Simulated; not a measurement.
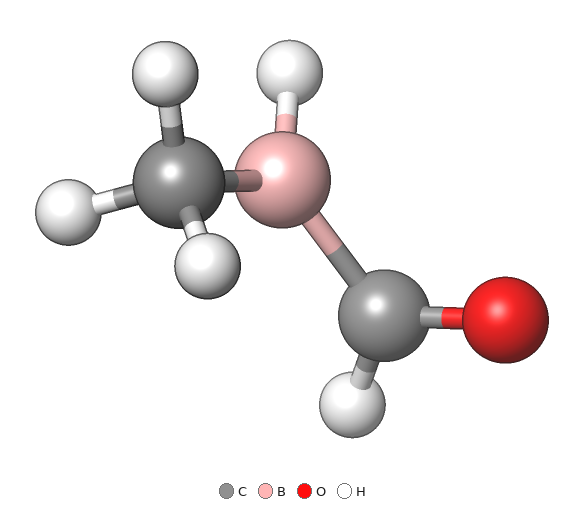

A ball-and-stick model of a molecule.

The computed structure is the end point of a PBE0-D4/def2-TZVP optimisation. No frequency run is at hand to confirm it as a minimum.

Question: What is the molecular formula?

Answer: C₂H₅BO, 9 atoms: 2 carbon, 5 hydrogen, 1 boron and 1 oxygen.

Question: How many sets of symmetry-equivalent atoms are there?

Answer: 9: 1 C, 1 B, 1 C, 1 O, 1 H, 1 H, 1 H, 1 H, 1 H.

The parts below concern this one geometry. Atoms keep their numbers from picture to picture.

## Shape

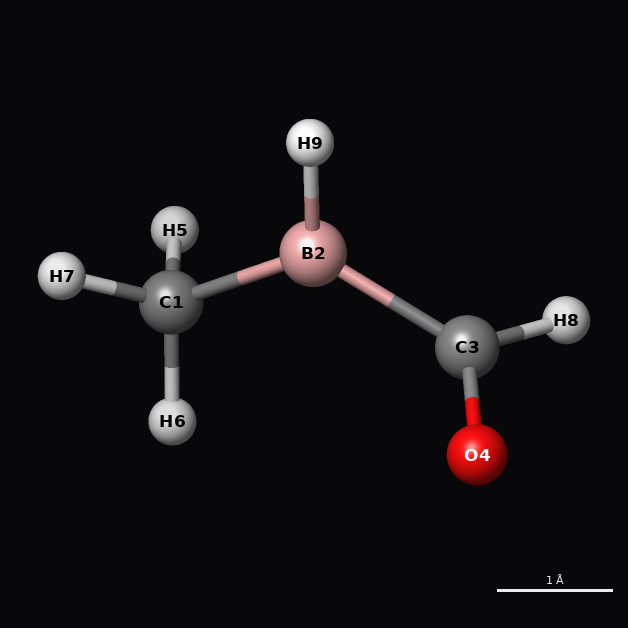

Numbered structure. No frequency run is at hand to confirm it as a minimum.

List the bonds and their lengths.

```
 bond  length (Å)
C1–B2       1.550
C1–H5       1.103
C1–H6       1.091
C1–H7       1.092
B2–C3       1.573
B2–H9       1.199
C3–O4       1.214
C3–H8       1.117
```

## Charges

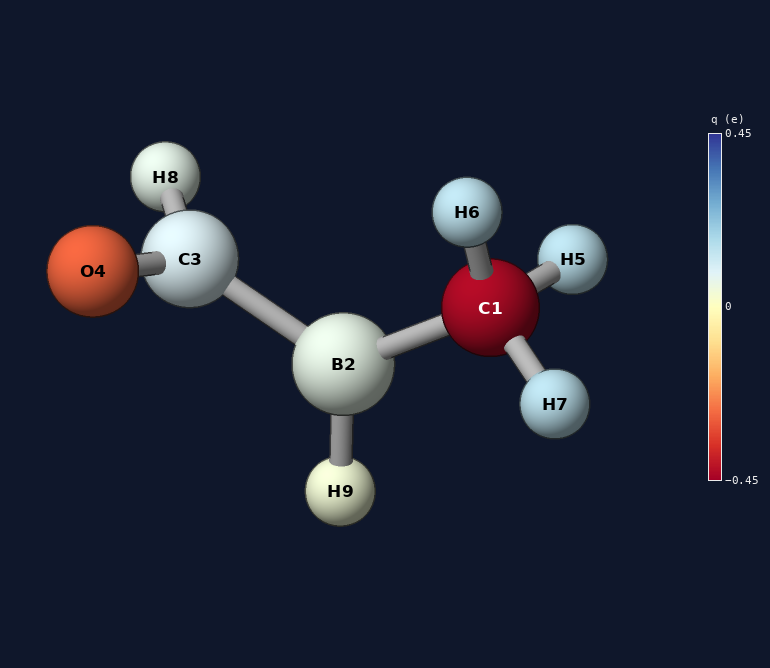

Atoms are coloured by their Mulliken charges. No frequency run is at hand to confirm it as a minimum. Properties computed with RKS PBE0-D4/def2-TZVP.

Question: Which atom carries the highest charge (most positive or least negative)?

Answer: H5, H6, H7 (0.15 e).

Question: And the lowest?

Answer: C1 (−0.43 e).

Give the Mulliken charges atom by atom.

```json
{"atom": "C1", "value (e)": "−0.43"}
{"atom": "B2", "value (e)": "0.07"}
{"atom": "C3", "value (e)": "0.09"}
{"atom": "O4", "value (e)": "−0.28"}
{"atom": "H5", "value (e)": "0.15"}
{"atom": "H6", "value (e)": "0.15"}
{"atom": "H7", "value (e)": "0.15"}
{"atom": "H8", "value (e)": "0.07"}
{"atom": "H9", "value (e)": "0.04"}
```

## Electronic properties

No frequency run is at hand to confirm it as a minimum. Properties computed with RKS PBE0-D4/def2-TZVPP.

Predict the main results.

- HOMO energy (Kohn–Sham orbital): −7.02 eV
- LUMO energy (Kohn–Sham orbital): −1.50 eV
- HOMO–LUMO gap: 5.52 eV
- dispersion correction: −10.0 kJ/mol

## Dipole moment

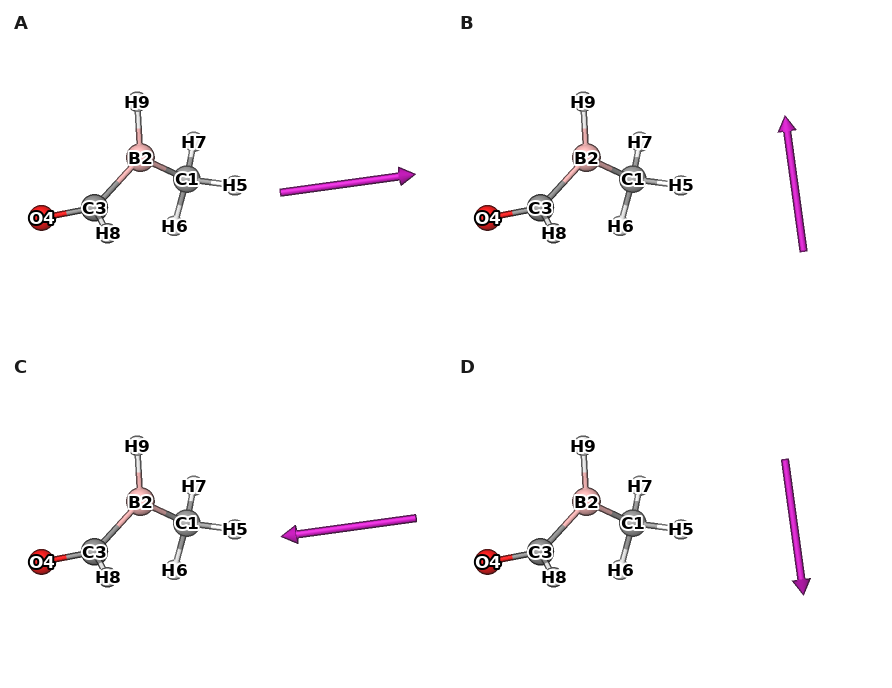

The same molecule four times, each with an arrow. No frequency run is at hand to confirm it as a minimum. Method: RKS PBE0-D4/def2-TZVP.

Question: Which arrow points along the dipole moment, from the negative to the positive end?

Answer: A. The dipole moment is 2.83 D; it points from the side of O4 to the side of H5 (the outermost atoms at the two ends).

Mulliken values depend strongly on the basis set and can even reverse the polarity of a bond.

Wall-clock times with 9 atoms in the input: PBE0-D4/def2-TZVPP, 2.3 s; PBE0-D4/def2-TZVP, 53 s. They ran on 2 threads of Intel Xeon 6975P-C. Launch command: `dft run in.yaml --threads 2 --pin off --events-out ev --progress --plain --max-ram 4352MiB`. Each time covers all that its run computed. The hosts were shared with other jobs. The program was a development build.
